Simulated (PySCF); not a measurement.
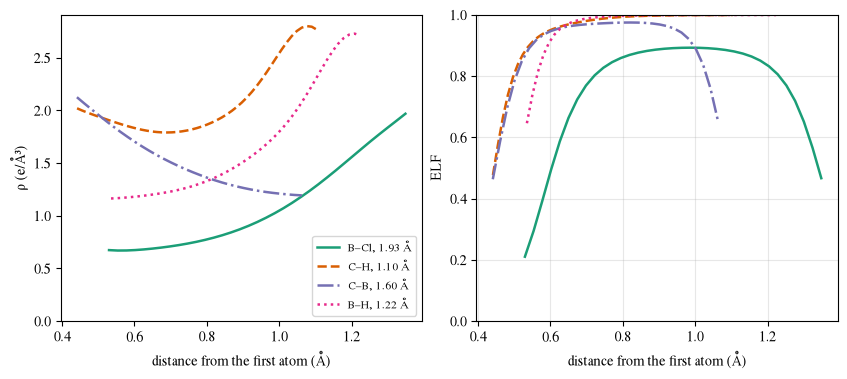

Figure. CH$_{4}$BCl$_{2}$ (SMILES C[BH-](Cl)Cl) (charge −1). Electron density and ELF along straight lines between neighbouring atoms. The curves leave out the atomic cores.

Geometry: PBE0-D3(BJ)/ma-def2-SVP.

Method: DFT single point, gas phase, functional wB97X in PySCF 2.14.0, density-fitted response routines.

```yaml
atoms:
  - { symbol: C, position_ang: [-0.7226, -0.1699, 0.0307] }
  - { symbol: B, position_ang: [0.8099, 0.1559, 0.3739] }
  - { symbol: Cl, position_ang: [1.9627, -0.9578, -0.6948] }
  - { symbol: Cl, position_ang: [1.1964, 1.9943, -0.0576] }
  - { symbol: H, position_ang: [-1.4011, 0.4694, 0.6232] }
  - { symbol: H, position_ang: [-0.9592, -1.2233, 0.2640] }
  - { symbol: H, position_ang: [-0.9455, -0.0018, -1.0371] }
  - { symbol: H, position_ang: [1.1397, -0.0098, 1.5404] }
```

Compare the contacts.

Answer. B–Cl (1.93 Å): the density is about 0.98 e/Å³ at the midpoint, with its minimum of 0.67 e/Å³ about 0.6 Å from B; the ELF peaks at about 0.90 between the atoms; a shared but strongly polarised pair.
C–H (1.10 Å): ρ at the midpoint is about 1.9 e/Å³; the ELF climbs to about 1 towards the hydrogen, as it does in any bond to H; an ordinary covalent bond to hydrogen.
C–B (1.60 Å): ρ is about 1.4 e/Å³ halfway; the ELF peaks at about 1 between the atoms, as expected for localised, covalent bonding.
B–H (1.22 Å): ρ at the midpoint is about 1.2 e/Å³; the ELF climbs to about 1 towards the hydrogen; a covalent bond by its length.

Run time: the PySCF run behind this (8 atoms in its input) took 7.7 s (wall time) on one thread of Arm Neoverse V1, with a peak memory of 0.7 GiB. The host was shared with other jobs.
